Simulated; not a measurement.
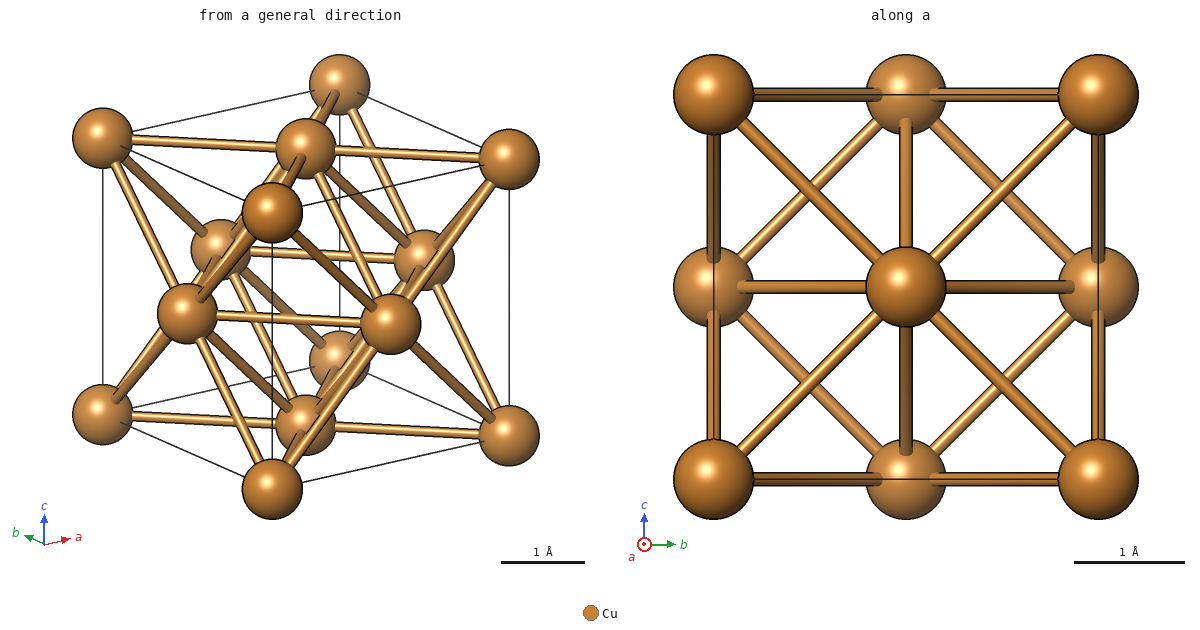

Figure: ball-and-stick view from a general direction and along the a axis. Atoms at the boundary of the conventional unit cell (the box) are drawn once for each face, edge or corner they touch.

Cell parameters: a = 3.51 Å, b = 3.51 Å, c = 3.51 Å, α = 90.00°, β = 90.00°, γ = 90.00°.

Q: How many atoms does the cell contain?

A: 4 (copper), counting shared atoms by their share.

Q: Lattice type?

A: Face-centred cubic.

Q: Which of the 230 space groups is it?

A: Fm-3m (No. 225), with Cu on 4a.

Q: Which textbook structure type do you recognise?

A: Face-centred cubic (Cu type).

The cell started as the standard structure of this element. The cell was then strained or its atoms displaced on purpose. A calculation with the program used it as input.

Timing: the LDA single point behind this took 1.9 s on 4 threads (processor not recorded). The program was a development build.
